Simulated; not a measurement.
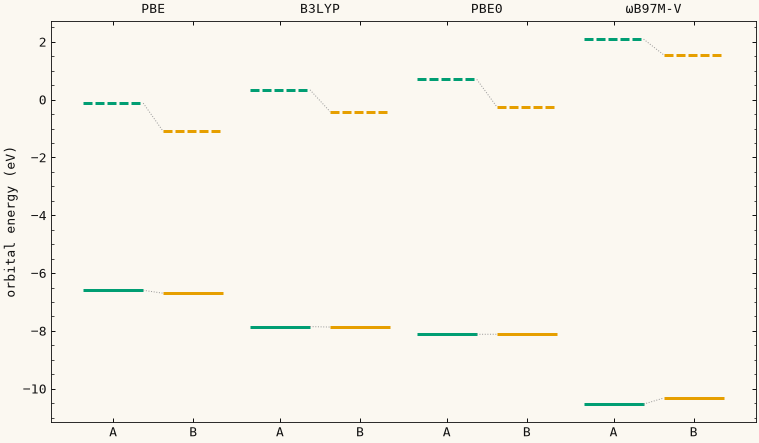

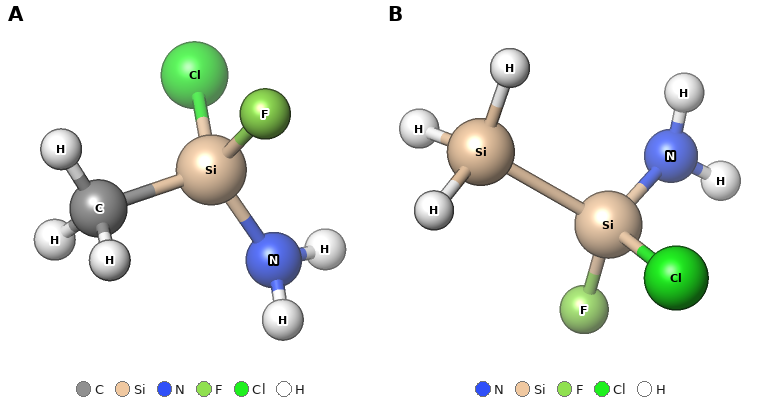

One change: A, CH₅ClFNSi (SMILES C[Si@](N)(F)Cl), becomes B, Si₂NH₅ClF (SMILES N[Si@](F)([SiH3])Cl). CH₃ on Si is replaced by SiH₃. HOMO (solid) and LUMO (dashed) computed in def2-TZVPP at PBE0-D4/def2-TZVP geometries, both minima by their frequencies, gas phase. Empty levels above zero depend strongly on the basis.

### What does the change do to HOMO and LUMO?

PBE: the HOMO falls by 0.10 eV, the LUMO falls by 0.98 eV, and the separation goes from 6.48 to 5.60 eV. B3LYP: the HOMO falls by 0.02 eV, the LUMO falls by 0.75 eV, and the separation goes from 8.19 to 7.45 eV. PBE0: the HOMO hardly moves, the LUMO falls by 0.95 eV, and the separation goes from 8.82 to 7.87 eV. ωB97M-V: the HOMO rises by 0.21 eV, the LUMO falls by 0.54 eV, and the separation goes from 12.63 to 11.88 eV.

### Do the functionals agree on the effect?

Not on every direction; the HOMO shift lies between −0.10 and 0.21 eV and the LUMO shift between −0.98 and −0.54 eV, while the separations themselves differ by up to 6.3 eV between functionals.
